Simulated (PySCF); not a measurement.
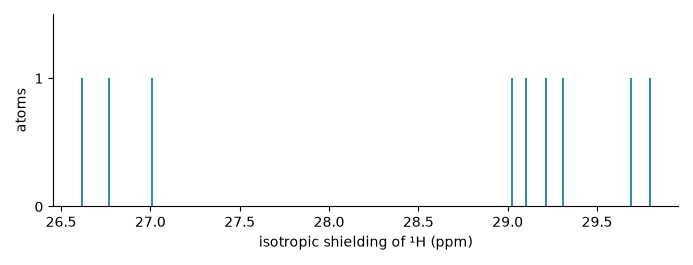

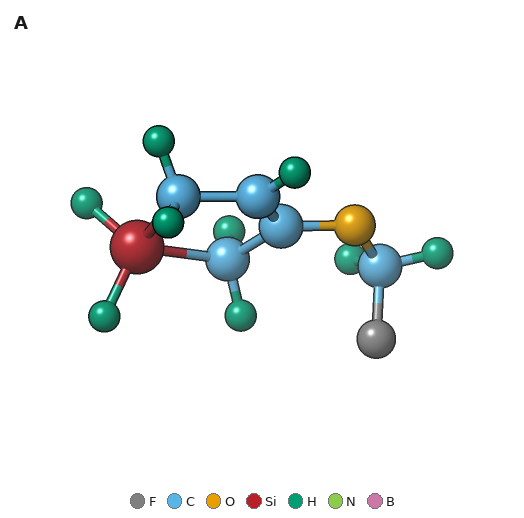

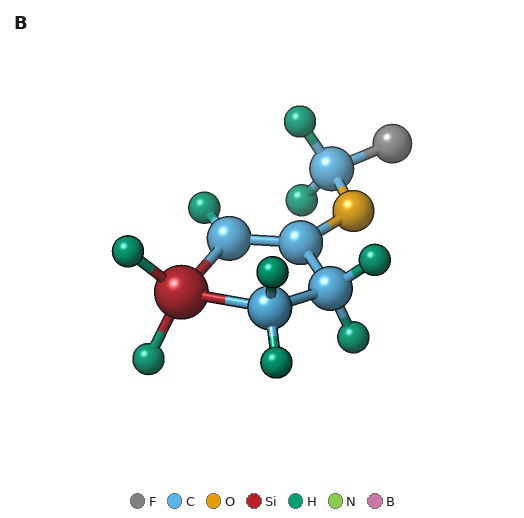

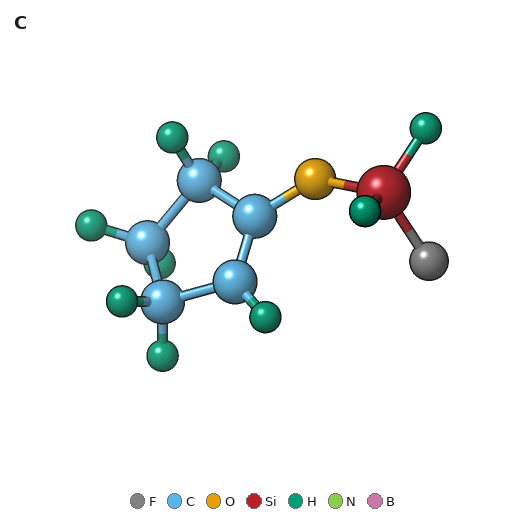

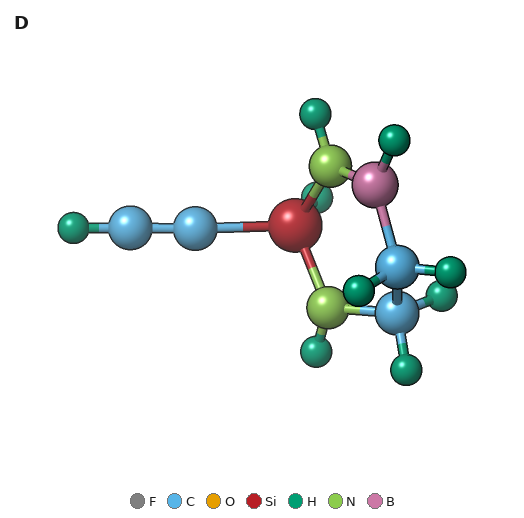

The sticks are computed shieldings of one of the molecules, for one fixed geometry (GFN2-xTB) with near-equal lines merged to their mean. Low shielding means a high chemical shift. Method: GIAO PBE0/pcSseg-1 NMR shielding, non-relativistic, gas phase (PySCF 2.14.0).

> Match the spectrum to a structure.

C, `F[SiH2]OC1=CCCC1`. Its 9 H atoms give lines at 26.61, 26.77, 27.01, 29.03, 29.10, 29.21, 29.31, 29.69, 29.80 ppm.

The geometry is semi-empirical. Around B, Si such bond lengths and angles can be off by a tenth of an ångström or more and by several degrees, and values that hang on the shape move with them.

Run times: 4 timed runs behind this (PBE0/pcSseg-1 NMR shielding; inputs of 17 atoms) needed 56 to 70 s of wall time each, on one thread of Arm Neoverse N1. The hosts were shared with other jobs.
